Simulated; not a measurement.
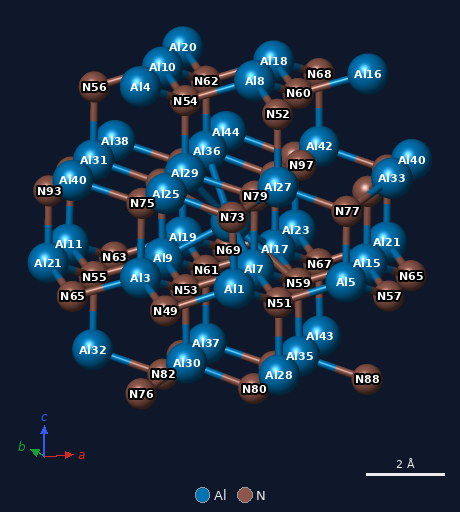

This is the input geometry for a relaxation of a defect cell of composition Al48N49 (cell charge +1). Style: ball-and-stick. Shown: the atoms within 5.8 Å of the atom that moves most (axes of the cell of the calculation (origin shifted)), slightly off an axis.

Computed with DFT, PBEsol, PAW, plane waves.

Set-up: plane-wave cutoff 420 eV; k-point mesh 1 × 1 × 1; mesh shifted by (0.25, 0.25, 0.25); no spin polarisation; atoms relaxed in a fixed cell; force threshold 0.03 eV/Å; at most 80 steps.

```
CELL_PARAMETERS angstrom
9.34145 0.00000 0.00000
0.00000 10.78657 0.00000
0.00000 0.00000 9.96706
ATOMIC_POSITIONS crystal
Al 0.16945 0.08413 0.25088
Al 0.16396 0.08486 0.75308
Al 0.99789 0.33432 0.24513
Al 0.99837 0.33578 0.74897
Al 0.49841 0.08262 0.25064
Al 0.49946 0.08222 0.74864
Al 0.33210 0.33386 0.24983
Al 0.33410 0.33251 0.74697
Al 0.16870 0.58115 0.24562
Al 0.16739 0.58148 0.74901
Al 0.99747 0.83472 0.24777
Al 0.99987 0.83596 0.74564
Al 0.83404 0.08317 0.24638
Al 0.83430 0.08253 0.75031
Al 0.66529 0.33188 0.24698
Al 0.66953 0.33317 0.74624
Al 0.49923 0.58102 0.25010
Al 0.49723 0.58428 0.74659
Al 0.33433 0.83359 0.24896
Al 0.33414 0.83408 0.74923
Al 0.83227 0.58689 0.25027
Al 0.82954 0.58270 0.75037
Al 0.66794 0.83611 0.24810
Al 0.66918 0.83336 0.75065
Al 0.00314 0.16671 0.49646
Al 0.00194 0.16211 0.99749
Al 0.33359 0.16671 0.49563
Al 0.33576 0.16448 0.00084
Al 0.16450 0.41659 0.49798
Al 0.16904 0.41710 0.99752
Al 0.99944 0.66485 0.49876
Al 0.99821 0.66845 0.99814
Al 0.66952 0.16676 0.50013
Al 0.66706 0.16468 0.99575
Al 0.50221 0.41594 0.99766
Al 0.33499 0.66881 0.50417
Al 0.33378 0.66827 0.99653
Al 0.16923 0.91650 0.49687
Al 0.16475 0.91402 0.99462
Al 0.83407 0.41744 0.49685
Al 0.83519 0.41421 0.99794
Al 0.66680 0.66651 0.49760
Al 0.66895 0.66556 0.99787
Al 0.49837 0.92026 0.50173
Al 0.49845 0.91670 0.99476
Al 0.83520 0.91879 0.49758
Al 0.83418 0.91586 0.00039
Al 0.33484 0.49957 0.34487
N 0.99935 0.16325 0.18782
N 0.00270 0.16451 0.68983
N 0.33614 0.16714 0.19063
N 0.33230 0.16729 0.68724
N 0.16599 0.41681 0.19060
N 0.16612 0.41845 0.68872
N 0.00209 0.66731 0.19077
N 0.00173 0.66628 0.69112
N 0.66003 0.16683 0.19015
N 0.66685 0.16877 0.68722
N 0.49940 0.41952 0.18893
N 0.49818 0.41593 0.68993
N 0.33074 0.66484 0.18952
N 0.33254 0.66769 0.68753
N 0.16626 0.91592 0.19037
N 0.16809 0.91529 0.68999
N 0.83374 0.42151 0.19009
N 0.83428 0.41443 0.69156
N 0.66390 0.66508 0.18844
N 0.66633 0.66872 0.68924
N 0.50239 0.91609 0.19099
N 0.50223 0.91787 0.69249
N 0.83198 0.91464 0.18949
N 0.83511 0.91862 0.68881
N 0.16306 0.08226 0.43922
N 0.16535 0.08396 0.93993
N 0.00200 0.33427 0.44152
N 0.99845 0.33168 0.94019
N 0.50113 0.08290 0.43667
N 0.50091 0.07935 0.93763
N 0.33550 0.33379 0.44229
N 0.33377 0.33731 0.93423
N 0.16531 0.58515 0.44041
N 0.16901 0.58266 0.93874
N 0.00482 0.83446 0.43720
N 0.99723 0.83446 0.94109
N 0.83443 0.08637 0.43980
N 0.83576 0.08073 0.93452
N 0.66765 0.33072 0.43725
N 0.66684 0.33362 0.94079
N 0.50197 0.58422 0.44157
N 0.49725 0.58372 0.94140
N 0.33372 0.83346 0.44163
N 0.33127 0.83241 0.93612
N 0.83213 0.58233 0.44088
N 0.83094 0.58286 0.93627
N 0.66504 0.83466 0.44041
N 0.66452 0.83420 0.93914
N 0.50573 0.41643 0.49982
```

**Predict the outcome.**

The energy falls by 15.869 eV per cell of the calculation in 20 geometry steps. The largest force component goes from 9 to 0.015 eV/Å. Al48 moves most: 1.93 Å along [2 −1 1]. Largest moves by element: Al 1.93 Å, N 1.11 Å. The cell doesn't change. Among the contacts that change: Al9–Al48 2.040 → 4.019 Å, Al48–N87 3.719 → 1.899 Å, Al48–N81 2.066 → 3.574 Å, N79–N97 1.911 → 2.978 Å. New near contacts form, among them: Al16–N97 (3.03 → 2.35 Å), Al18–N97 (3.06 → 2.34 Å), Al48–N87 (3.72 → 1.90 Å), Al48–N97 (2.40 → 1.80 Å). Near contacts open, among them: Al48–N81 (2.07 → 3.57 Å). Bond angles that change, for instance: Al42–N89–Al48 169.4° → 114.0°, Al27–N79–Al48 167.9° → 115.9°, Al35–N59–Al48 132.7° → 179.9°. Cost: 16 s on 1 × NVIDIA GB200 with 8 threads of Arm Neoverse-V2, peak memory 1.9 GiB.

The end point in the same view:

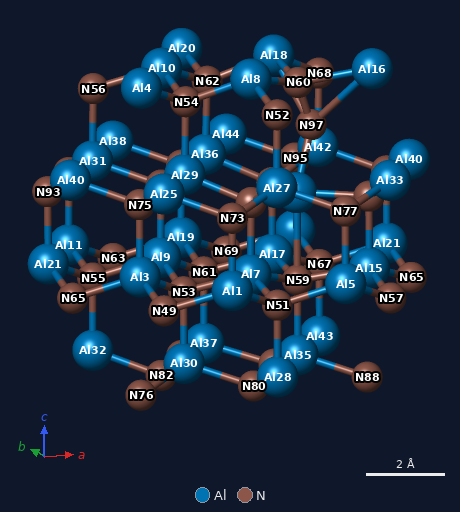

Limits of the set-up: the cell is charged, on a uniform background, and energies carry no finite-size correction.
